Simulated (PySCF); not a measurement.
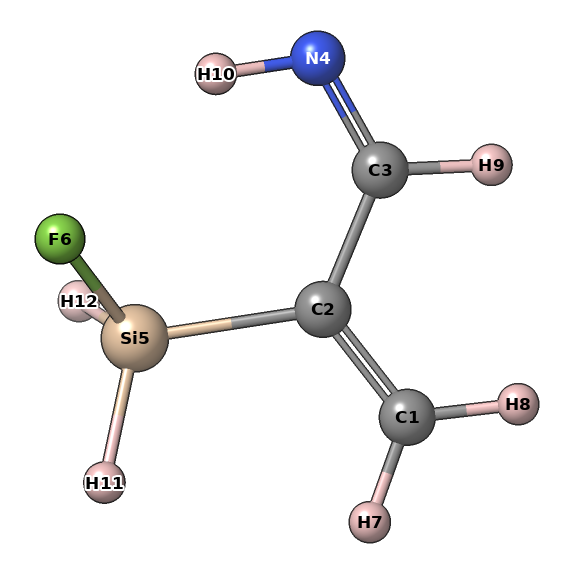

Distant atoms are faded towards the background colour. Computed geometry: PBE0-D3(BJ)/def2-SVP optimisation. No frequency run is at hand to confirm it as a minimum.

### Find the stereocentres and stereogenic double bonds.

Double bonds: C3=N4.

### Give the R/S and E/Z labels.

C3=N4: Z.

### Give a SMILES with the stereochemistry.

[H]/N=C\C(=C)[SiH2]F

Cost: the PBE0-D3(BJ)/def2-SVP geometry optimisation behind this (12 atoms in its input) took 93 s (wall time) on one thread of Arm Neoverse V1, with a peak memory of 0.49 GiB. The host was shared, so the time is rough.
